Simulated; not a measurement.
```sh
dft run in.yaml --threads 2 --pin off --events-out ev --progress --plain --max-ram 4352MiB
```

```yaml
crystal:
  periodic: [false, false, false]
  atoms:
    - {symbol: C, position_ang: [-0.077784, 1.868694, -1.358741]}
    - {symbol: C, position_ang: [0.341149, 0.933326, -0.755575]}
    - {symbol: O, position_ang: [0.739089, -0.132255, -0.053652]}
    - {symbol: Si, position_ang: [-0.450271, -1.159802, 0.940359]}
    - {symbol: H, position_ang: [-0.436964, 2.712710, -1.906723]}
    - {symbol: H, position_ang: [1.696015, -0.310782, -0.096550]}
    - {symbol: H, position_ang: [-1.363662, -1.623507, -0.112165]}
    - {symbol: H, position_ang: [0.522206, -2.131404, 1.463706]}
    - {symbol: H, position_ang: [-0.969777, -0.156990, 1.879350]}
basis:
  gaussian: {orbitals: def2-TZVPP}
total_charge: 1
hamiltonian: {xc: {name: wB97M-V}}
```

Describe the molecule in this file.

Formula C2H5OSi(+). Its SMILES string is `C#C[OH+][SiH3]`. It has no ring. Among its groups: alkyne, Si–H bond, Si–O bond. The point group is Cs. Coordination: 2 C linear; 1 O trigonal planar; 1 Si tetrahedral.

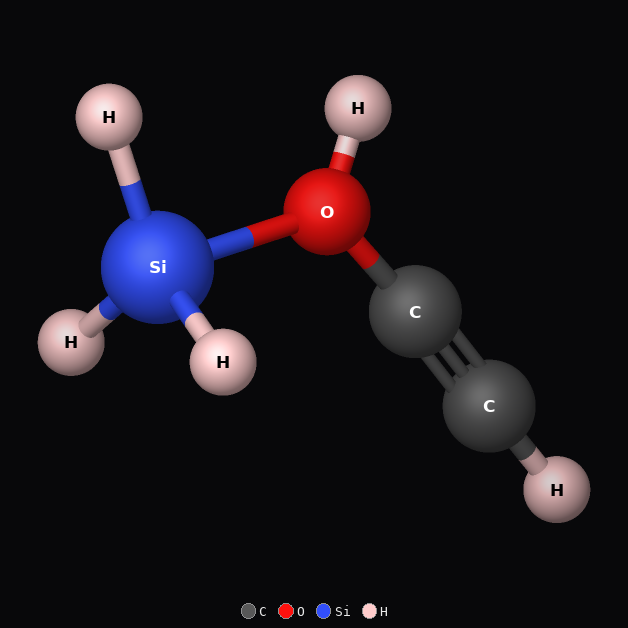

Time and hardware: the wB97M-V/def2-TZVPP run behind this (9 atoms in its input) took 8.5 s (wall time) on 2 threads of Arm Neoverse V1. The host was shared with other jobs. The program was a development build.
